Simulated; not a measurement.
## Electronic structure of CH8BNSi in real space

```xyz
12

B    -1.2985    0.8282   -0.6820
Si    0.5836    0.4660   -0.2779
C     1.2485   -0.1203    1.3706
N    -0.7699   -0.7006   -0.8186
H    -1.5826    1.3167   -1.7376
H    -2.0270    0.9653    0.2610
H     1.6383    0.3314   -1.3228
H     0.4384   -0.2066    2.0985
H     1.9600    0.6119    1.7623
H     1.7654   -1.0796    1.2938
H    -0.7389   -1.0924   -1.7486
H    -1.1401   -1.3751   -0.1644
```

Geometry: PBE0-D4/def2-TZVP.

Level of theory: RKS PBE0-D4/def2-TZVPP.

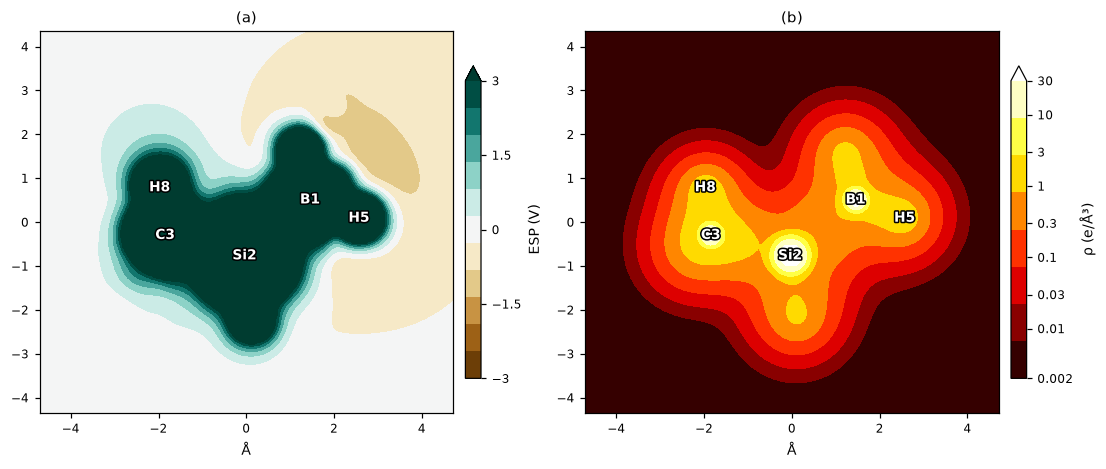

Figure 1. (a) electrostatic potential; (b) total electron density on the plane of atoms B1, Si2 and C3.

Question: Interpret the plot.

Answer: The section cuts through B, Si, C and H sites.
C–Si (1.87 Å): ρ is about 0.96 e/Å³ halfway.
Si–B (1.96 Å): the density is about 0.71 e/Å³ at the midpoint.
C–H (1.09 Å): ρ is about 1.9 e/Å³ halfway.
B–H (1.20 Å): ρ is about 1.2 e/Å³ halfway.
In this plane, outside the dense part of the molecule, the potential is most negative (−1.2 V) near H5.

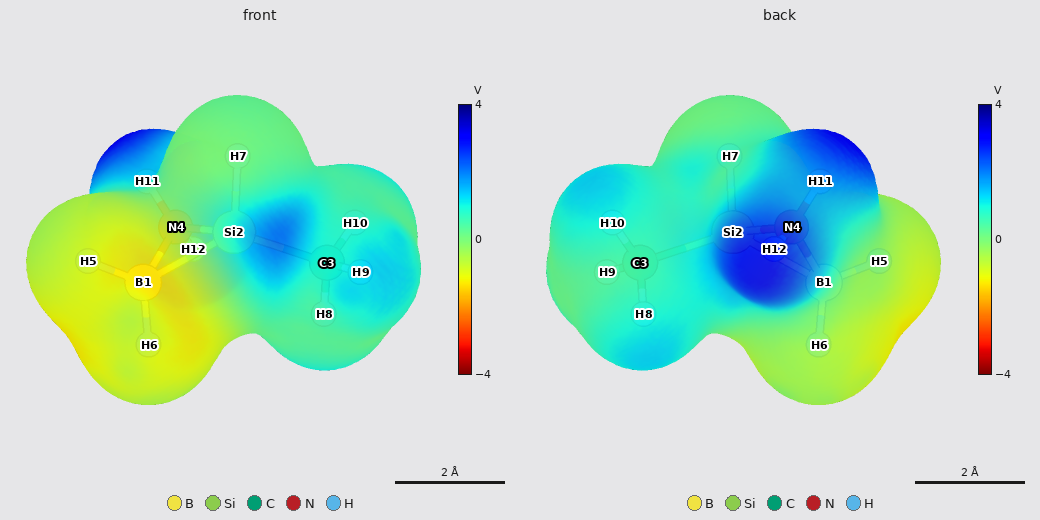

Figure 2. The electrostatic potential painted on the density surface at 0.004 e/bohr³, seen from the front and from behind; red is negative and blue positive.

Question: Which sites attract a positive test charge, and which a negative one?

Answer: A positive charge is drawn to the negative regions and a negative charge to the positive ones. The most negative region (about −1.3 V) lies over H5, the most positive (about +3.0 V) over H11 and H12.

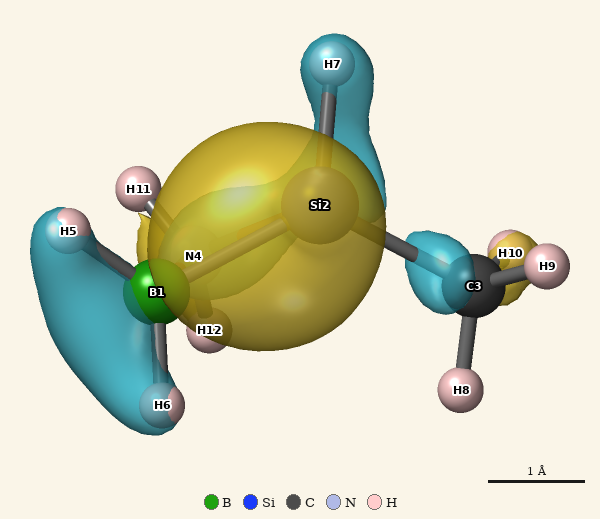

Figure 3. The HOMO at ±0.15 Å⁻³ᐟ² (yellow and cyan are the two phases), seen at a tilt.

Question: What is the character of this orbital?

Answer: Its weight (Hirshfeld) is mainly on Si2 (about 40 %), B1 (about 30 %) and N4 (about 10 %). Its energy is −6.39 eV.

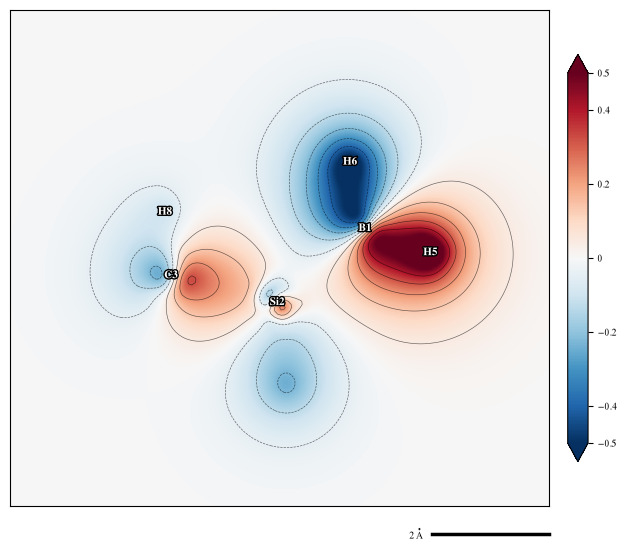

Figure 4. The HOMO−1 on the plane of atoms Si2, C3 and H8 (values in Å⁻³ᐟ²; the overall sign is arbitrary).

Question: What is the character of this orbital?

Answer: It lies mainly on B1 (about 35 %), H5 (about 20 %), H6 (about 20 %) and Si2 (about 10 %). Its energy is −8.56 eV.

Cost: the PBE0-D4/def2-TZVPP single point behind this (12 atoms in its input) took 4.3 s of wall time on 2 threads of Arm Neoverse V1. Command: `dft run in.yaml --threads 2 --pin off --events-out ev --progress --plain --max-ram 4352MiB`. The host was shared, and the program was a development build.
